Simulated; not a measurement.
# Dielectric response of RbCl (001) films, part 2 of 5

Wanted: ε of rocksalt RbCl (001) by finite fields on slabs, and the band edges against the vacuum where run.

Plane-wave DFT, PBE, built-in PAW (the session's first sound run).

So far, gap on the k-mesh (eV): step 2 (relaxation, 6 atoms, units 3) 4.76.

### Step 3. Single point on the relaxed film, 6 atoms, units 3

The film was relaxed beforehand; a single point on the relaxed positions gives its levels and potential.

The input, input.yaml:

```yaml
crystal:
  lattice:
    - [4.65276262, 0.0, 0.0]
    - [0.0, 4.65276262, 0.0]
    - [0.0, 0.0, 24.58]
  atoms:
    - { symbol: Rb, position: [0.5, 0.5, 0.3643858279] }
    - { symbol: Cl, position: [0.0, 0.0, 0.363530366] }
    - { symbol: Rb, position: [0.0, 0.0, 0.5000000012] }
    - { symbol: Cl, position: [0.5, 0.5, 0.4999999992] }
    - { symbol: Rb, position: [0.5, 0.5, 0.635614173] }
    - { symbol: Cl, position: [0.0, 0.0, 0.6364696327] }
kpoints:
  mp_grid: { grid: [6, 6, 1] }
hamiltonian:
  xc: pbe
scf:
  occupations: { method: fixed }
  convergence: { dr2_threshold: 1.0e-09 }
efield:
  axis: 3
  dipole_correction: true
  ramp_position: 0.97
  ramp_width: 0.06
output:
  eigenvalues: true
  write_potential: true
  write_density: true
  volumetric_format: npy
```

On the command line:

```sh
dft run input.yaml --threads 4 --pin off --max-ram 8192MiB --backend cpu --events-out ev --progress --plain --runs-dir out
```

Numbers of over 12 decimals in the logs are rounded to 6 here.

The log of the run:

```text
[...]
Crystal: 6 atoms, lattice volume = 532.113 Å³
Basis set: ecut = 420 eV, 10395 PW (Γ)
Bands: 30, of which v1, the nominal top of the filled ones, is band 24 counted from 1 (23 counted from 0)
Symmetry: 8 space group operations
k-points: 10 of 36
[...]
SCF iter   1: F=—  HF=-13052.007517 eV  |F-HF|=—  |Δ(HF+E_count)|=         —  Δρ=3.99e-4  dr2=2.02e-3  ethr=1.77e-3  p=0.000 e·Å  D=1.44e-8 V/Å  ΔV_dip=-0.00 eV  dr2_dipole=2.02e-10  V_vac-E_F(+/−)=5.97/5.97 eV  ⟨swp⟩=5.8  Hψ=1182  notcnv=0  defer=35
[...]
SCF iter   7: F=-13052.010027 eV  HF=-13052.010027 eV  |F-HF|=6.91e-11  |Δ(HF+E_count)|=   5.23e-9  Δρ=2.42e-7  dr2=2.22e-10  ethr=2.08e-12  p=0.000 e·Å  D=1.51e-8 V/Å  ΔV_dip=-0.00 eV  dr2_dipole=6.97e-18  V_vac-E_F(+/−)=6.01/6.01 eV  ⟨swp⟩=12.9  Hψ=1598  notcnv=0
SCF 1 converged in 7 iterations: F = -13052.010027 eV  dr2 = 2.22e-10
[...]
WARN: The output density's exchange-correlation potential varies sharply where the density is thin. Do not read a vacuum level from v_tot or v_xc, or from such a field of the output density. On a cell that repeats whose density bears no net charge and no dipole along the vacuum's axis use v_es (v_loc + v_h of the components); under efield.dipole_correction with no amplitude use v_es + v_field, which holds any externa [...]
SCF converged after 7 iterations
Free energy (F): -13052.010027 eV
[...]
Internal energy: -13052.010027 eV  (E = F + TS)
E sigma→0 (E₀):  -13052.010027 eV
Fermi energy:    -3.140736 eV
Dipole field:    D = 0.000000 V/Å  (p = 0.000000 e·Å, saw-weighted, corrected)
Work function:   Φ+ = 6.0060 eV   Φ− = 6.0060 eV
[...]
--- Band table (eV; the first three rows and the last of 10) ---
  k-point 0: bands = [... 20 lower, -3.1543, -3.1543, -3.1407, -3.1407, 1.6172, 1.9759, 2.6972, 3.1411, ... 2 higher]
  k-point 1: bands = [... 20 lower, -3.3182, -3.2379, -3.2245, -3.2130, 1.9368, 2.2190, 2.9461, 3.4555, ... 2 higher]
  k-point 2: bands = [... 20 lower, -3.3675, -3.3597, -3.3514, -3.2619, 2.6700, 2.8294, 3.6167, 4.0143, ... 2 higher]
  k-point 9: bands = [... 20 lower, -3.3334, -3.2942, -3.2942, -3.1854, 3.2588, 3.2588, 4.1098, 4.1098, ... 2 higher]
```

Elapsed: 4.4 s, on 4 threads of Arm Neoverse V1, shared host; peak memory 0.75 GiB.

This step gave:

```
dipole along the normal : 3.80e-8 e·Å
```

Running mean over 3.29 Å of the planar mean; the ramp of the sawtooth is left out. Table of electron's electrostatic potential energy less the highest filled level by z:

| z (Å) | electron's electrostatic potential energy less the highest filled level (eV) |
| --- | --- |
| 4 | 6.01 |
| 5 | 6.00 |
| 6 | 5.94 |
| 7 | 4.54 |
| 8 | 0.901 |
| 9 | 0.478 |
| 10 | 0.552 |
| 11 | 0.620 |
| 12 | 0.457 |
| 13 | 0.480 |
| 14 | 0.686 |
| 15 | 0.483 |
| 16 | 0.525 |
| 17 | 2.03 |
| 18 | 5.60 |
| 19 | 5.99 |
| 20 | 6.00 |
| 21 | 6.01 |

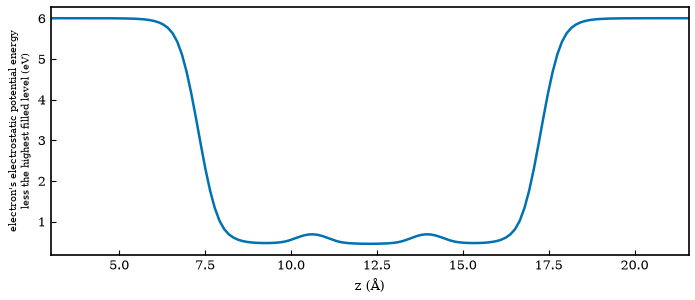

Electron's electrostatic potential energy less the highest filled level, plotted against z.

The gap is 4.76 eV, with the valence edge 6.01 eV and the conduction edge 1.25 eV under the upper vacuum level.

### Step 4. Single point, 6 atoms, units 3, field 0.05 V/Å

A sawtooth potential applies the field, turning back in the middle of the vacuum. With the dipole correction the typed value is the field outside the slab. The induced dipole is small, so the SCF threshold is tight.

input.yaml, as its differences from that of step 3:

```diff
@@ -18,3 +18,3 @@
   occupations: { method: fixed }
-  convergence: { dr2_threshold: 1.0e-09 }
+  convergence: { dr2_threshold: 1.0e-10 }
 efield:
@@ -24,4 +24,4 @@
   ramp_width: 0.06
+  amplitude: 0.05
 output:
-  eigenvalues: true
   write_potential: true
```

The log of the run:

```text
[...]
Crystal: 6 atoms, lattice volume = 532.113 Å³
Basis set: ecut = 420 eV, 10395 PW (Γ)
Bands: 30, of which v1, the nominal top of the filled ones, is band 24 counted from 1 (23 counted from 0)
Symmetry: 8 space group operations
k-points: 10 of 36
[...]
SCF iter   1: F=—  HF=-13053.633248 eV  |F-HF|=—  |Δ(HF+E_count)|=         —  Δρ=1.75e-2  dr2=4.64e0  ethr=3.10e-3  p=0.059 e·Å  D=2.01e-2 V/Å  ΔV_dip=-0.49 eV  dr2_dipole=4.64e-4  V_vac-E_F(+/−)=9.97/9.35 eV  ⟨swp⟩=5.9  Hψ=1191  notcnv=0  defer=31
[...]
SCF iter  11: F=-13052.010900 eV  HF=-13052.010900 eV  |F-HF|=1.09e-11  |Δ(HF+E_count)|=  6.37e-11  Δρ=4.80e-8  dr2=4.27e-12  ethr=1.00e-12  p=0.035 e·Å  D=1.19e-2 V/Å  ΔV_dip=-0.29 eV  dr2_dipole=1.00e-14  V_vac-E_F(+/−)=6.34/5.51 eV  ⟨swp⟩=11.5  Hψ=1356  notcnv=0
SCF 1 converged in 11 iterations: F = -13052.010900 eV  dr2 = 4.27e-12
[...]
SCF converged after 11 iterations
[...]
Free energy (F): -13052.010900 eV
[...]
Internal energy: -13052.010900 eV  (E = F + TS)
E sigma→0 (E₀):  -13052.010900 eV
Fermi energy:    -3.076216 eV
Dipole field:    D = 0.011866 V/Å  (p = 0.034893 e·Å, saw-weighted, corrected)
Work function:   not extracted (applied field tilts the vacuum); planar V_es + V_field profile in the machine report
[...]
--- Band table (eV; the first three rows and the last of 10) ---
  k-point 0: bands = [... 20 lower, -3.2182, -3.2182, -3.0762, -3.0762, 1.5833, 1.9944, 2.6638, 3.1357, ... 2 higher]
  k-point 1: bands = [... 20 lower, -3.2898, -3.2504, -3.2115, -3.1472, 1.8884, 2.2530, 2.9111, 3.3987, ... 2 higher]
  k-point 2: bands = [... 20 lower, -3.4274, -3.3979, -3.2838, -3.2289, 2.5837, 2.9053, 3.5785, 3.9593, ... 2 higher]
  k-point 9: bands = [... 20 lower, -3.3628, -3.2429, -3.2429, -3.1563, 3.2543, 3.2543, 4.1084, 4.1084, ... 2 higher]
```

Run time: 5.1 s. Hardware: 4 threads; peak memory 0.75 GiB; 20 s of CPU time.

Numbers from this step:

- gap on the k-mesh: 4.660 eV
- dipole along the normal: 0.03489 e·Å

The dipole is 0.0349 e·Å, and the gap on the mesh 4.660 eV.

### Step 5. Atoms held, 6 atoms, units 3, field -0.05 V/Å

input.yaml, as its differences from that of step 4:

```diff
@@ -24,3 +24,3 @@
   ramp_width: 0.06
-  amplitude: 0.05
+  amplitude: -0.05
 output:
```

The log of the run:

```text
[...]
Crystal: 6 atoms, lattice volume = 532.113 Å³
Basis set: ecut = 420 eV, 10395 PW (Γ)
Bands: 30, of which v1, the nominal top of the filled ones, is band 24 counted from 1 (23 counted from 0)
Symmetry: 8 space group operations
k-points: 10 of 36
[...]
k-point 0: bands = [... 20 lower, -3.2182, -3.2182, -3.0762, -3.0762, 1.5833, 1.9944, 2.6638, 3.1357, ... 2 higher]
  k-point 1: bands = [... 20 lower, -3.2898, -3.2504, -3.2115, -3.1472, 1.8884, 2.2530, 2.9111, 3.3987, ... 2 higher]
  k-point 2: bands = [... 20 lower, -3.4274, -3.3979, -3.2838, -3.2289, 2.5837, 2.9053, 3.5785, 3.9593, ... 2 higher]
  k-point 9: bands = [... 20 lower, -3.3628, -3.2429, -3.2429, -3.1563, 3.2543, 3.2543, 4.1084, 4.1084, ... 2 higher]
[key lines of the parts left out:]
SCF converged after 11 iterations
Free energy (F): -13052.010900 eV
Fermi energy:    -3.076215 eV
Dipole field:    D = -0.011866 V/Å  (p = -0.034893 e·Å, saw-weighted, corrected)
```

Run time: 5.1 s. Hardware: 4 threads; peak memory 0.75 GiB.

The dipole is -0.0349 e·Å, and the gap on the mesh 4.660 eV.

### Step 6. Response with the atoms held, 6 atoms, units 3

This step: plane-wave DFT, PBE, built-in PAW; response to a field along the normal, atoms held.

The two fields give this film's response with the atoms held: the electronic part.

This step gave:

```
equivalent conductor thickness p/(ε₀AE) : 5.833 Å
distance between the outer atoms        : 6.709 Å
thickness                               : 9.87 Å
```

Local field over the applied field, running mean. From the potentials at -0.05 and 0.05 V/Å; running mean over 3.29 Å, taken twice. The local field over applied field by z:

| z (Å) | local field over applied field |
| --- | --- |
| 4 | 0.991 |
| 5 | 0.974 |
| 6 | 0.893 |
| 7 | 0.748 |
| 8 | 0.588 |
| 9 | 0.475 |
| 10 | 0.433 |
| 11 | 0.428 |
| 12 | 0.429 |
| 13 | 0.428 |
| 14 | 0.429 |
| 15 | 0.443 |
| 16 | 0.514 |
| 17 | 0.653 |
| 18 | 0.814 |
| 19 | 0.936 |
| 20 | 0.988 |

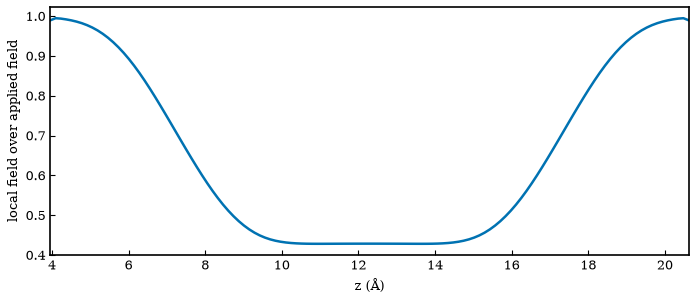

Local field over applied field against z.

The induced electron density oscillates, so the rows of the table below give means over windows of 2 Å about each position, cut where the curve ends. Its maxima inside the range that stand out by 2 % of the span (Å: e/Å³ per V/Å): 8.1: 0.00356, 11.5: 0.00336, 14.7: 0.00337. Its minima: 9.8: -0.00337, 13.1: -0.00336, 16.5: -0.00356.

Electrons, planar mean, per unit field. The induced electron density by z; means over each step:

| z (Å) | induced electron density (e/Å³ per V/Å) |
| --- | --- |
| 4 | 7.2e-6 |
| 6 | 2.7e-4 |
| 8 | 0.00202 |
| 10 | -0.00132 |
| 12 | 8.4e-4 |
| 14 | 1.3e-4 |
| 16 | -0.00118 |
| 18 | -7.5e-4 |
| 20 | -1.8e-5 |

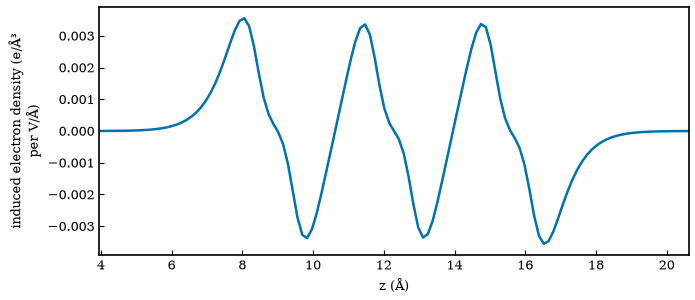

Induced electron density against z.

By hand: between -0.05 and 0.05 V/Å the dipole changes by 0.06979 e·Å, a slope of 0.6979 e·Å²/V. A perfect conductor of thickness t has p = ε₀AEt, so t = 180.95 × 0.6979 / 21.648 = 5.83 Å (e/ε₀ = 180.95 V·Å, A in Å²).

The induced dipole is that of a conductor 5.83 Å thick.

### Step 7. Field on, atoms free, 6 atoms, field 0.05 V/Å

This step: plane-wave DFT, PBE, built-in PAW.

Now the atoms may follow the field. A weak field makes forces of meV/Å to tens of meV/Å, so the force tolerance is set well below the usual one.

input.yaml, as its differences from that of step 5:

```diff
@@ -24,3 +24,6 @@
   ramp_width: 0.06
-  amplitude: -0.05
+  amplitude: 0.05
+relax:
+  f_tol: 0.0006
+  max_steps: 70
 output:
```

The log of the run:

```text
[...]
Crystal: 6 atoms, lattice volume = 532.113 Å³
Basis set: ecut = 420 eV, 10395 PW (Γ), exchange–correlation on 64×64×360 points (8 copies of the dense FFT grid, shifted against one another)
Bands: 30, of which v1, the nominal top of the filled ones, is band 24 counted from 1 (23 counted from 0)
Symmetry: 8 space group operations
k-points: 10 of 36
[...]
SCF iter   1: F=—  HF=-13053.633186 eV  |F-HF|=—  |Δ(HF+E_count)|=         —  Δρ=1.75e-2  dr2=4.64e0  ethr=3.10e-3  p=0.059 e·Å  D=2.01e-2 V/Å  ΔV_dip=-0.49 eV  dr2_dipole=4.64e-4  V_vac-E_F(+/−)=9.97/9.35 eV  ⟨swp⟩=5.9  Hψ=1191  notcnv=0  defer=31
[...]
SCF iter  11: F=-13052.010848 eV  HF=-13052.010848 eV  |F-HF|=1.46e-11  |Δ(HF+E_count)|=  1.73e-10  Δρ=5.12e-8  dr2=5.00e-12  ethr=1.00e-12  p=0.035 e·Å  D=1.19e-2 V/Å  ΔV_dip=-0.29 eV  dr2_dipole=1.13e-14  V_vac-E_F(+/−)=6.34/5.51 eV  ⟨swp⟩=7.0  Hψ=1573  notcnv=0
SCF 1 converged in 11 iterations: F = -13052.010848 eV  dr2 = 5.00e-12
[...]
relax step   1: F+E_penalty+E_count = -13052.01084770 eV  Δ(F+E_penalty+E_count) = +0.000e0 eV  max|allowed force component| = 2.501e-2 eV/Å  Δτ_max = 0.0000 Å  (11 SCF iters, accepted)
[...]
SCF iter   7: F=-13052.011366 eV  HF=-13052.011366 eV  |F-HF|=6.18e-11  |Δ(HF+E_count)|=   1.15e-9  Δρ=1.42e-7  dr2=6.92e-11  ethr=1.00e-12  p=0.053 e·Å  D=1.79e-2 V/Å  ΔV_dip=-0.44 eV  dr2_dipole=3.15e-14  V_vac-E_F(+/−)=6.30/5.62 eV  ⟨swp⟩=5.1  Hψ=1765  notcnv=0
SCF 2 converged in 7 iterations: F = -13052.011366 eV  dr2 = 6.92e-11
relax step   2: F+E_penalty+E_count = -13052.01136645 eV  Δ(F+E_penalty+E_count) = -5.187e-4 eV  max|allowed force component| = 1.042e-2 eV/Å  Δτ_max = 0.0093 Å  (7 SCF iters, accepted)
SCF iter   1: F=—  HF=-13052.011312 eV  |F-HF|=—  |Δ(HF+E_count)|=         —  Δρ=2.82e-5  dr2=4.12e-5  ethr=5.20e-7  p=0.053 e·Å  D=1.79e-2 V/Å  ΔV_dip=-0.44 eV  dr2_dipole=1.89e-5  V_vac-E_F(+/−)=6.30/5.62 eV  ⟨swp⟩=2.6  Hψ=589  notcnv=0  defer=40
[...]
SCF iter   6: F=-13052.011400 eV  HF=-13052.011400 eV  |F-HF|=1.06e-10  |Δ(HF+E_count)|=  4.49e-10  Δρ=1.60e-7  dr2=7.76e-11  ethr=1.00e-12  p=0.057 e·Å  D=1.94e-2 V/Å  ΔV_dip=-0.48 eV  dr2_dipole=1.63e-13  V_vac-E_F(+/−)=6.30/5.65 eV  ⟨swp⟩=7.0  Hψ=1719  notcnv=0
SCF 3 converged in 6 iterations: F = -13052.011400 eV  dr2 = 7.76e-11
relax step   3: F+E_penalty+E_count = -13052.01139961 eV  Δ(F+E_penalty+E_count) = -3.317e-5 eV  max|allowed force component| = 6.422e-4 eV/Å  Δτ_max = 0.0033 Å  (6 SCF iters, accepted)
SCF iter   1: F=—  HF=-13052.011400 eV  |F-HF|=—  |Δ(HF+E_count)|=         —  Δρ=3.27e-6  dr2=2.80e-7  ethr=8.46e-9  p=0.057 e·Å  D=1.94e-2 V/Å  ΔV_dip=-0.48 eV  dr2_dipole=2.70e-9  V_vac-E_F(+/−)=6.30/5.65 eV  ⟨swp⟩=2.2  Hψ=545  notcnv=0  defer=33
[...]
SCF iter   4: F=-13052.011400 eV  HF=-13052.011400 eV  |F-HF|=8.55e-11  |Δ(HF+E_count)|=  6.06e-10  Δρ=1.57e-7  dr2=7.73e-11  ethr=1.00e-12  p=0.057 e·Å  D=1.94e-2 V/Å  ΔV_dip=-0.48 eV  dr2_dipole=9.19e-13  V_vac-E_F(+/−)=6.30/5.65 eV  ⟨swp⟩=6.0  Hψ=1863  notcnv=0
SCF 4 converged in 4 iterations: F = -13052.011400 eV  dr2 = 7.73e-11
relax step   4: F+E_penalty+E_count = -13052.01139978 eV  Δ(F+E_penalty+E_count) = -1.711e-7 eV  max|allowed force component| = 1.046e-4 eV/Å  Δτ_max = 0.0003 Å  (4 SCF iters, accepted)
NSCF: frozen V_eff on 10 k-points
[...]
SCF converged after 4 iterations
[...]
Free energy (F): -13052.011400 eV
[...]
Internal energy: -13052.011400 eV  (E = F + TS)
E sigma→0 (E₀):  -13052.011400 eV
Fermi energy:    -3.127930 eV
Dipole field:    D = 0.019379 V/Å  (p = 0.056988 e·Å, saw-weighted, corrected)
Work function:   not extracted (applied field tilts the vacuum); planar V_es + V_field profile in the machine report
[...]
--- Forces (eV/Å), atoms counted from 1 ---
  atom   1  Rb    -0.00000000     0.00000000    -0.00009865
  atom   2  Cl     0.00000000     0.00000000    -0.00009081
  atom   3  Rb    -0.00000000     0.00000000     0.00007053
  atom   4  Cl     0.00000000     0.00000000     0.00010420
  atom   5  Rb     0.00000000     0.00000000    -0.00001269
  atom   6  Cl     0.00000000     0.00000000     0.00002522
  max |Σ_I F_I| component: 2.20e-6 eV/Å
--- Band table (eV; the first three rows and the last of 10) ---
  k-point 0: bands = [... 20 lower, -3.1671, -3.1671, -3.1279, -3.1279, 1.6099, 1.9764, 2.6858, 3.1411, ... 2 higher]
  k-point 1: bands = [... 20 lower, -3.3024, -3.2379, -3.2352, -3.1994, 1.9256, 2.2231, 2.9353, 3.4376, ... 2 higher]
  k-point 2: bands = [... 20 lower, -3.3744, -3.3705, -3.3366, -3.2588, 2.6454, 2.8473, 3.6067, 3.9985, ... 2 higher]
  k-point 9: bands = [... 20 lower, -3.3358, -3.2873, -3.2873, -3.1830, 3.2587, 3.2587, 4.1099, 4.1099, ... 2 higher]
--- Relaxed structure (4 steps of the walk, 4 accepted, 0 SCFs on fresh bases) ---
  F+E_penalty+E_count = -13052.01139978 eV   max|allowed force component| = 1.046e-4 eV/Å
  atoms:
    - { symbol: Rb, position: [0.5, 0.5, 0.364765] }
    - { symbol: Cl, position: [0, 0.0, 0.363096] }
    - { symbol: Rb, position: [0, 0.0, 0.500122] }
    - { symbol: Cl, position: [0.5, 0.5, 0.499919] }
    - { symbol: Rb, position: [0.5, 0.5, 0.636033] }
    - { symbol: Cl, position: [0, 0.0, 0.636065] }
```

It took 12 s on 4 threads; peak memory 0.73 GiB; 46 s of CPU time.

Step by step:

| step | energy less that of the first step (eV) | largest force component (eV/Å) |
| --- | --- | --- |
| 1 | 0.0000 | 0.0250 |
| 2 | -0.0005 | 0.0104 |
| 3 | -0.0006 | 0.0006 |
| 4 | -0.0006 | 0.0001 |

The run keeps the 8 symmetry operations that it works with, so distortions that break them were not tested.

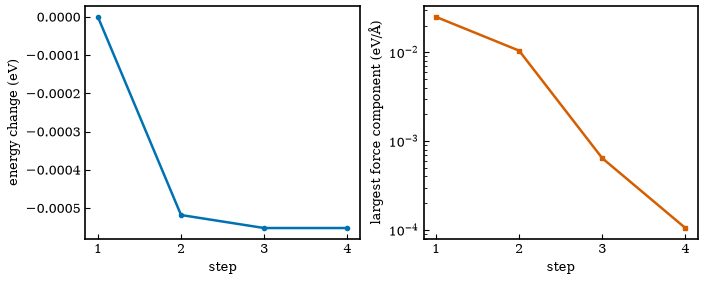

Energy and largest force along the relaxation.

The atoms that moved most (Å):

| atom | dx | dy | dz | length |
| --- | --- | --- | --- | --- |
| Cl2 | 0.000 | 0.000 | -0.011 | 0.011 |
| Rb5 | 0.000 | 0.000 | 0.010 | 0.010 |
| Cl6 | 0.000 | 0.000 | -0.010 | 0.010 |
| Rb1 | 0.000 | 0.000 | 0.009 | 0.009 |

The relaxed structure:

```cif
data_structure
_symmetry_space_group_name_H-M 'P 1'
_symmetry_Int_Tables_number 1
_cell_length_a 4.6528
_cell_length_b 4.6528
_cell_length_c 24.5800
_cell_angle_alpha 90.000
_cell_angle_beta 90.000
_cell_angle_gamma 90.000
_cell_volume 532.11
loop_
_atom_site_label
_atom_site_type_symbol
_atom_site_fract_x
_atom_site_fract_y
_atom_site_fract_z
_atom_site_occupancy
Rb1 Rb 0.50000 0.50000 0.36476 1
Cl2 Cl 0.00000 0.00000 0.36310 1
Rb3 Rb 0.00000 0.00000 0.50012 1
Cl4 Cl 0.50000 0.50000 0.49992 1
Rb5 Rb 0.50000 0.50000 0.63603 1
Cl6 Cl 0.00000 0.00000 0.63607 1
```

Numbers from this step:

```
gap on the k-mesh       : 4.738 eV
dipole along the normal : 0.05699 e·Å
```

The relaxation took 4 steps and lowered the energy by 5.5e-4 eV; the largest force on the free atoms ends at 1.1e-4 eV/Å.

The dipole is 0.0570 e·Å, and the gap on the mesh 4.738 eV.

### Step 8. Field on, atoms free, 6 atoms, field -0.05 V/Å

The opposite sign, again from the field-free geometry; the difference of the two cancels what relaxes without a field.

input.yaml, as its differences from that of step 7:

```diff
@@ -24,3 +24,3 @@
   ramp_width: 0.06
-  amplitude: 0.05
+  amplitude: -0.05
 relax:
```

The log of the run:

```text
[...]
Crystal: 6 atoms, lattice volume = 532.113 Å³
Basis set: ecut = 420 eV, 10395 PW (Γ), exchange–correlation on 64×64×360 points (8 copies of the dense FFT grid, shifted against one another)
Bands: 30, of which v1, the nominal top of the filled ones, is band 24 counted from 1 (23 counted from 0)
Symmetry: 8 space group operations
k-points: 10 of 36
[...]
--- Relaxed structure (4 steps of the walk, 4 accepted, 0 SCFs on fresh bases) ---
  F+E_penalty+E_count = -13052.01139978 eV   max|allowed force component| = 1.044e-4 eV/Å
  atoms:
    - { symbol: Rb, position: [0.5, 0.5, 0.363967] }
    - { symbol: Cl, position: [0, 0.0, 0.363935] }
    - { symbol: Rb, position: [0, 0.0, 0.499878] }
    - { symbol: Cl, position: [0.5, 0.5, 0.500081] }
    - { symbol: Rb, position: [0.5, 0.5, 0.635235] }
    - { symbol: Cl, position: [0, 0.0, 0.636904] }
[key lines of the parts left out:]
SCF converged after 4 iterations
Free energy (F): -13052.011400 eV
Fermi energy:    -3.127930 eV
Dipole field:    D = -0.019379 V/Å  (p = -0.056987 e·Å, saw-weighted, corrected)
```

It took 12 s on 4 threads; peak memory 0.73 GiB.

Step by step:

| step | energy less that of the first step (eV) | largest force component (eV/Å) |
| --- | --- | --- |
| 1 | 0.0000 | 0.0250 |
| 2 | -0.0005 | 0.0104 |
| 3 | -0.0006 | 0.0006 |
| 4 | -0.0006 | 0.0001 |

Forces are held to the 8 operations that the run works with; a distortion that breaks them can't arise in this run.

The atoms that moved most (Å):

| atom | dx | dy | dz | length |
| --- | --- | --- | --- | --- |
| Cl6 | 0.000 | 0.000 | 0.011 | 0.011 |
| Rb1 | 0.000 | 0.000 | -0.010 | 0.010 |
| Cl2 | 0.000 | 0.000 | 0.010 | 0.010 |
| Rb5 | 0.000 | 0.000 | -0.009 | 0.009 |

Final coordinates:

```xyz
6
Lattice="4.6528 0.0000 0.0000 0.0000 4.6528 0.0000 0.0000 0.0000 24.5800" Properties=species:S:1:pos:R:3
Rb    2.3264    2.3264    8.9463
Cl    0.0000    0.0000    8.9455
Rb    0.0000    0.0000   12.2870
Cl    2.3264    2.3264   12.2920
Rb    2.3264    2.3264   15.6141
Cl    0.0000    0.0000   15.6551
```

The relaxation took 4 steps and lowered the energy by 5.5e-4 eV; the largest force on the free atoms ends at 1.0e-4 eV/Å.

The dipole is -0.0570 e·Å, and the gap on the mesh 4.738 eV.

(Part 2 of 5 ends here.)

[Logs are printed without paths, hosts, clocks, repeated set-up lines and the standing remarks that a program may print on its own settings, such as how far it seeks lower states.]

[Hosts, paths, dates, database ids (printed as entryN), source tags and the programs' standing remarks are cut or masked in the printed files.]

[Maps of the electrostatic potential energy from the program leave out the sawtooth potential of an applied field or a dipole correction, so their vacuum need not be flat; planar profiles and work functions include it.]
